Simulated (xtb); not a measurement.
**doublet CH6ClGeN+ at GFN2-xTB (ddCOSMO ethanol)**

Wanted: a geometry optimisation of doublet CH6ClGeN+. 

The results are computed with xtb 6.7.1.

2 further runs of the same task are left out: 2 set aside as unsound or not needed.

## 1. The molecule

CH6ClGeN+: 10 atoms, total charge +1, spin state doublet. As SMILES of the parent species, `[NH2][GeH2][CH2]Cl`. Geometry: optimised at GFN2-xTB. This is one conformer, not always the lowest. The run starts from this shape.

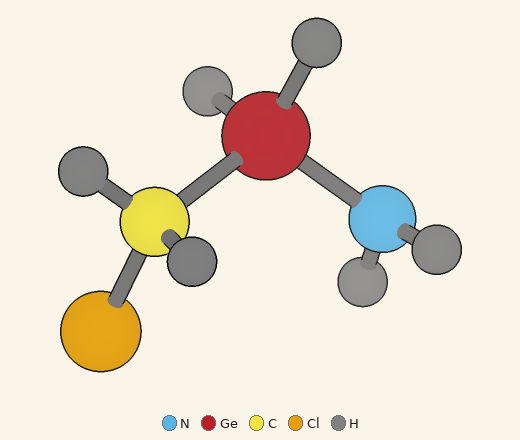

Viewed from a chosen angle; nitrogen blue, germanium red, carbon yellow, chlorine amber, hydrogen grey.

## 2. A structure relaxation at GFN2-xTB (ddCOSMO ethanol)

Input file .CHRG:

```
1
```

Input file .UHF:

```
1
```

Input file mol.coord:

```
$coord
     -2.727819660897      0.527687123041     -1.920963297466  n
     -0.739015195557     -1.376892248925      0.085717977013  ge
      2.225813915890      0.462623852570      1.539049647679  c
      4.053443640061      1.572025368554     -1.058227732529  cl
     -1.920944400205      1.195459643700     -3.518103126216  h
     -3.688197374693      1.956301175996     -1.093055385006  h
      0.207076188736     -3.485221891647     -1.537707942130  h
     -2.399517541266     -2.325345790875      2.183956482230  h
      1.695122128312      2.107592649534      2.652684150182  h
      3.451263513188     -0.730983859528      2.671940459392  h
$end
```

Command:

```
$ xtb mol.coord --opt loose --cosmo ethanol > xtb.out 2> xtb.err
```

Standard output:

```text
* xtb version 6.7.1
   ID    Z sym.   atoms
    1    7 n      1
    2   32 ge     2
    3    6 c      3
    4   17 cl     4
    5    1 h      5-10

           -------------------------------------------------
          |                Calculation Setup                |
           -------------------------------------------------

          program call               : xtb mol.coord --opt loose --cosmo ethanol
          coordinate file            : mol.coord
          omp threads                :                     1

           -------------------------------------------------
          |                 G F N 2 - x T B                 |
           -------------------------------------------------

      * Hamiltonian:
        H0-scaling (s, p, d)           1.850000    2.230000    2.230000
        zeta-weighting                 0.500000
      * Dispersion:
        s8                             2.700000
        a1                             0.520000
        a2                             5.000000
        s9                             5.000000
      * Repulsion:
        kExp                           1.500000    1.000000
        rExp                           1.000000
      * Coulomb:
        alpha                          2.000000
        third order                    shell-resolved
        anisotropic                    true
        a3                             3.000000
        a5                             4.000000
        cn-shift                       1.200000
        cn-exp                         4.000000
        max-rad                        5.000000

      * Solvation model:               COSMO
        Solvent                        ethanol
        Parameter file                 internal GFN2-xTB/ALPB+COSMO
        Dielectric constant                2.5300E+01
        Reference state                gsolv [1 M gas/solution]
        Free energy shift                  0.0000E+00 Eh       0.0000E+00 kcal/mol
        Temperature                        2.9815E+02 K
        Density                            7.8930E-01 kg/L
        Solvent mass                       4.6070E+01 g/mol
        vdW Radii scaling                  1.0000E+00
        Surface tension                    1.0000E-05 Eh       1.5569E+01 dyn/cm
        Grid points                               230 per atom

          ...................................................
          :                      SETUP                      :
          :.................................................:
          :  # basis functions                  34          :
          :  # atomic orbitals                  32          :
          :  # shells                           16          :
          :  # electrons                        25          :
          :  max. iterations                   250          :
          :  Hamiltonian                  GFN2-xTB          :
          :  restarted?                      false          :
          :  GBSA solvation                   true          :
          :  PC potential                    false          :
          :  electronic temp.          300.0000000     K    :
          :  accuracy                    1.0000000          :
          :  -> integral cutoff          0.2500000E+02      :
          :  -> integral neglect         0.1000000E-07      :
          :  -> SCF convergence          0.1000000E-05 Eh   :
          :  -> wf. convergence          0.1000000E-03 e    :
          :  Broyden damping             0.4000000          :
          :  net charge                          1          :
          :  unpaired electrons                  1          :
          ...................................................

 iter      E             dE          RMSdq      gap      omega  full diag
   1    -13.5330181 -0.135330E+02  0.794E+00    4.67       0.0  T
   2    -13.4413712  0.916468E-01  0.102E+01    6.23       1.0  T
   3    -14.2407488 -0.799378E+00  0.497E+00    6.80       1.0  T
[... 19 lines of this table left out ...]
  23    -14.2888292 -0.185701E-06  0.609E-05    6.71     519.0  T

   *** convergence criteria satisfied after 23 iterations ***

         #    Occupation            Energy/Eh            Energy/eV
      -------------------------------------------------------------
         1        2.0000           -1.0928467             -29.7379
       ...           ...                  ...                  ...
         7        2.0000           -0.5430713             -14.7777
         8        2.0000           -0.5257953             -14.3076
         9        2.0000           -0.4937424             -13.4354
[... 8 lines of this table left out ...]
        18                         -0.0767322              -2.0880
       ...                                ...                  ...
        32                          1.1770708              32.0297
      -------------------------------------------------------------
                  HL-Gap            0.2467380 Eh            6.7141 eV
             Fermi-level           -0.3821869 Eh          -10.3998 eV

 SCC (total)                   0 d,  0 h,  0 min,  0.227 sec
 SCC setup                      ...        0 min,  0.001 sec (  0.303%)
 Dispersion                     ...        0 min,  0.000 sec (  0.018%)
 classical contributions        ...        0 min,  0.000 sec (  0.007%)
 integral evaluation            ...        0 min,  0.001 sec (  0.537%)
 iterations                     ...        0 min,  0.215 sec ( 94.626%)
 molecular gradient             ...        0 min,  0.008 sec (  3.325%)
 printout                       ...        0 min,  0.003 sec (  1.175%)

[... 3 lines left out ...]
         :: total energy             -14.186783157594 Eh    ::
[... 45 lines left out ...]
          :   energy convergence         0.5000000E-04 Eh   :
          :   grad. convergence          0.4000000E-02 Eh/α :
[... 26 lines left out ...]
 * total energy  :   -14.1867831 Eh     change        0.3681472E-07 Eh
[... 16 lines left out ...]
 * total energy  :   -14.1938223 Eh     change       -0.7039217E-02 Eh
[... 16 lines left out ...]
 * total energy  :   -14.1960872 Eh     change       -0.2264892E-02 Eh
[... 16 lines left out ...]
 * total energy  :   -14.1970102 Eh     change       -0.9229629E-03 Eh
[... 16 lines left out ...]
 * total energy  :   -14.1972687 Eh     change       -0.2584842E-03 Eh
[... 16 lines left out ...]
 * total energy  :   -14.1973846 Eh     change       -0.1159329E-03 Eh
[... 16 lines left out ...]
 * total energy  :   -14.1974926 Eh     change       -0.1079446E-03 Eh
[... 16 lines left out ...]
 * total energy  :   -14.1975710 Eh     change       -0.7846297E-04 Eh
[... 16 lines left out ...]
 * total energy  :   -14.1975967 Eh     change       -0.2567950E-04 Eh
[... 4 lines left out ...]
   *** GEOMETRY OPTIMIZATION CONVERGED AFTER 9 ITERATIONS ***
[... 2 lines left out ...]
 total energy gain   :        -0.0108135 Eh       -6.7856 kcal/mol
[... 15 lines left out ...]
 final structure:
[... 36 lines left out ...]
          |                Final Singlepoint                |
[... 18 lines left out ...]
          :  -> SCF convergence          0.1000000E-05 Eh   :
          :  -> wf. convergence          0.1000000E-03 e    :
[... 10 lines left out ...]
   *** convergence criteria satisfied after 3 iterations ***
[... 16 lines left out ...]
 SCC (total)                   0 d,  0 h,  0 min,  0.032 sec
 SCC setup                      ...        0 min,  0.001 sec (  2.155%)
 Dispersion                     ...        0 min,  0.000 sec (  0.105%)
 classical contributions        ...        0 min,  0.000 sec (  0.044%)
 integral evaluation            ...        0 min,  0.001 sec (  3.719%)
 iterations                     ...        0 min,  0.019 sec ( 59.833%)
 molecular gradient             ...        0 min,  0.008 sec ( 24.144%)
 printout                       ...        0 min,  0.003 sec (  9.941%)

         :::::::::::::::::::::::::::::::::::::::::::::::::::::
         ::                     SUMMARY                     ::
         :::::::::::::::::::::::::::::::::::::::::::::::::::::
         :: total energy             -14.197596725800 Eh    ::
         :: total w/o Gsasa/hb       -14.182975376328 Eh    ::
         :: gradient norm              0.002858245074 Eh/a0 ::
         :: HOMO-LUMO gap              6.561295280820 eV    ::
         ::.................................................::
         :: SCC energy               -14.301064446870 Eh    ::
         :: -> isotropic ES            0.093352079971 Eh    ::
         :: -> anisotropic ES         -0.012888136596 Eh    ::
         :: -> anisotropic XC          0.003316900274 Eh    ::
         :: -> dispersion             -0.004779699324 Eh    ::
         :: -> Gsolv                  -0.101434240060 Eh    ::
         ::    -> Gelec               -0.086812890587 Eh    ::
         ::    -> Gsasa               -0.014621349472 Eh    ::
         ::    -> Ghb                  0.000000000000 Eh    ::
         ::    -> Gshift               0.000000000000 Eh    ::
         :: repulsion energy           0.103467721070 Eh    ::
         :: add. restraining           0.000000000000 Eh    ::
         :: total charge               1.000000000004 e     ::
         :::::::::::::::::::::::::::::::::::::::::::::::::::::

           -------------------------------------------------
          |                Property Printout                |
           -------------------------------------------------

    * Orbital Energies and Occupations

         #    Occupation            Energy/Eh            Energy/eV
      -------------------------------------------------------------
         1        2.0000           -1.0883992             -29.6168
         2        2.0000           -0.6939671             -18.8838
         3        2.0000           -0.6319180             -17.1954
[... 20 lines of this table left out ...]
        24                          0.0742510               2.0205
       ...                                ...                  ...
        32                          1.0562290              28.7415
      -------------------------------------------------------------
                  HL-Gap            0.2411232 Eh            6.5613 eV
             Fermi-level           -0.3660119 Eh           -9.9597 eV

     #   Z          covCN         q      C6AA      α(0)
     1   7 n        2.555    -0.247    26.466     7.640
     2  32 ge       3.635     0.178   168.511    23.324
     3   6 c        3.575    -0.017    21.659     6.765
[... 6 lines of this table left out ...]
    10   1 h        0.925     0.158     1.341     1.811

 Mol. C6AA /au·bohr⁶  :       1543.622860
 Mol. C8AA /au·bohr⁸  :      67695.880508
 Mol. α(0) /au        :         63.457809

Wiberg/Mayer (AO) data.
largest (>0.10) Wiberg bond orders for each atom

 ---------------------------------------------------------------------------
     #   Z sym  total        # sym  WBO       # sym  WBO       # sym  WBO
 ---------------------------------------------------------------------------
     1   7 n    3.464 --     2 ge   1.289     5 h    0.902     6 h    0.898
                             4 cl   0.127     3 c    0.111
     2  32 ge   3.606 --     1 n    1.289     7 h    0.790     8 h    0.764
                             3 c    0.591
     3   6 c    3.793 --     4 cl   1.157     9 h    0.938    10 h    0.937
                             2 ge   0.591     1 n    0.111
     4  17 cl   1.413 --     3 c    1.157     1 n    0.127
[... 5 lines of this table left out ...]
    10   1 h    0.975 --     3 c    0.937
 ---------------------------------------------------------------------------

Topologies differ in total number of bonds
Writing topology from bond orders to xtbtopo.mol

molecular dipole:
                 x           y           z       tot (Debye)
 q only:       -0.474      -0.018       0.148
   full:        0.114       0.198      -0.074       0.610
molecular quadrupole (traceless):
                xx          xy          yy          xz          yz          zz
 q only:        1.647      -1.615      -2.162       4.755      -1.110       0.515
  q+dip:        3.784      -1.825      -3.314       2.725      -1.844      -0.469
   full:        4.410      -0.517      -3.715       3.204      -1.549      -0.696

           -------------------------------------------------
          |                Geometry Summary                 |
           -------------------------------------------------

      molecular mass/u    :      140.1455713
   center of mass at/Å    :        0.3338890      -0.1829170      -0.1478785
  moments of inertia/u·Å² :        0.7021712E+02   0.2877664E+03   0.3220603E+03
rotational constants/cm⁻¹ :        0.2400787E+00   0.5858097E-01   0.5234309E-01

 * 8 selected distances

     #   Z          #   Z                                           value/Å
     1   7 n        2  32 ge                                      1.7672399 (max)
     3   6 c        4  17 cl                                      1.7219977
     1   7 n        5   1 h                                       1.0129826
     1   7 n        6   1 h                                       1.0113372 (min)
     2  32 ge       7   1 h                                       1.4905247
     2  32 ge       8   1 h                                       1.4977092
     3   6 c        9   1 h                                       1.0874387
     3   6 c       10   1 h                                       1.0867525

 * 5 distinct bonds (by element types)

   Z      Z             #   av. dist./Å        max./Å        min./Å
   1 H    6 C           2     1.0870956     1.0874387     1.0867525
   1 H    7 N           2     1.0121599     1.0129826     1.0113372
   6 C   17 Cl          1     1.7219977     1.7219977     1.7219977
   1 H   32 Ge          2     1.4941169     1.4977092     1.4905247
   7 N   32 Ge          1     1.7672399     1.7672399     1.7672399

optimized geometry written to: xtbopt.coord

           -------------------------------------------------
          | TOTAL ENERGY              -14.197596725800 Eh   |
          | GRADIENT NORM               0.002858245074 Eh/α |
          | HOMO-LUMO GAP               6.561295280820 eV   |
           -------------------------------------------------

------------------------------------------------------------------------
------------------------------------------------------------------------
 total:
 * wall-time:     0 d,  0 h,  0 min,  1.137 sec
 *  cpu-time:     0 d,  0 h,  0 min,  1.137 sec
 * ratio c/w:     1.000 speedup
 SCF:
 * wall-time:     0 d,  0 h,  0 min,  0.227 sec
 *  cpu-time:     0 d,  0 h,  0 min,  0.227 sec
 * ratio c/w:     1.000 speedup
 ANC optimizer:
 * wall-time:     0 d,  0 h,  0 min,  0.899 sec
 *  cpu-time:     0 d,  0 h,  0 min,  0.899 sec
 * ratio c/w:     1.000 speedup
```

Standard error:

```text
normal termination of xtb
```

It took 1.2 s on 1 thread of Intel Xeon Platinum 8259CL at 2.50GHz (Skylake/Cascade Lake), shared host.

Steps, from the record of the run:

```csv
step,energy from the first frame kept (eV)
0,0.0000
1,-0.1915
2,-0.2532
3,-0.2783
4,-0.2853
5,-0.2885
6,-0.2914
7,-0.2936
8,-0.2943
```

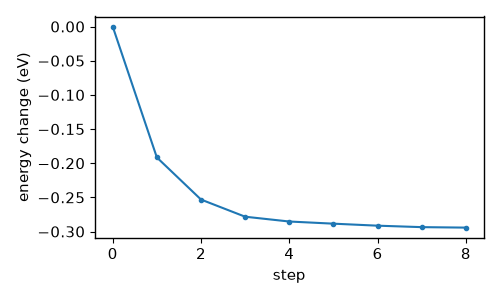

Energy along the run.

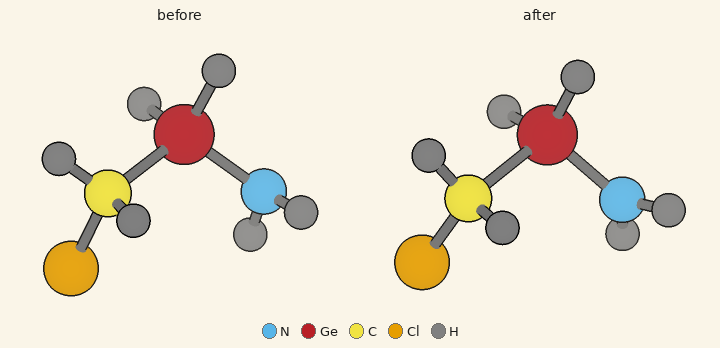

Before and after, at one scale.

After the run. Bond lengths: N1–Ge2 1.767 Å, Ge2–C3 2.124 Å, C3–Cl4 1.722 Å, N1–H5 1.013 Å, N1–H6 1.011 Å, Ge2–H7 1.491 Å, Ge2–H8 1.498 Å, C3–H9 1.087 Å, C3–H10 1.087 Å. Some angles: N1–Ge2–C3 106.2°, Ge2–C3–Cl4 107.0°, N1–Ge2–H7 110.3°, N1–Ge2–H8 108.7°, C3–Ge2–H7 106.0°, C3–Ge2–H8 102.0°, Ge2–N1–H5 124.6°, Ge2–N1–H6 124.0°, Ge2–C3–H9 106.4°, Ge2–C3–H10 105.1°.

## 3. What came out

Level: GFN2-xTB (ddCOSMO ethanol).

| quantity | value |
| --- | --- |
| total energy at the end | -14.19760 Eh |
| HOMO energy (partly filled) | -11.36 eV |
| LUMO energy | -4.80 eV |
| dispersion energy | -12.55 kJ/mol |
| solvent term in the energy | -266.3 kJ/mol |
| mean polarisability (D4 model) | 63.5 bohr³ |

In words: At the final geometry: Bond lengths: N1–Ge2 1.767 Å, Ge2–C3 2.124 Å, C3–Cl4 1.722 Å, N1–H5 1.013 Å, N1–H6 1.011 Å, Ge2–H7 1.491 Å, Ge2–H8 1.498 Å, C3–H9 1.087 Å, C3–H10 1.087 Å. Some angles: N1–Ge2–C3 106.2°, Ge2–C3–Cl4 107.0°, N1–Ge2–H7 110.3°, N1–Ge2–H8 108.7°, C3–Ge2–H7 106.0°, C3–Ge2–H8 102.0°, Ge2–N1–H5 124.6°, Ge2–N1–H6 124.0°, Ge2–C3–H9 106.4°, Ge2–C3–H10 105.1°. The optimisation took 9 steps and changed the energy by -0.294 eV.
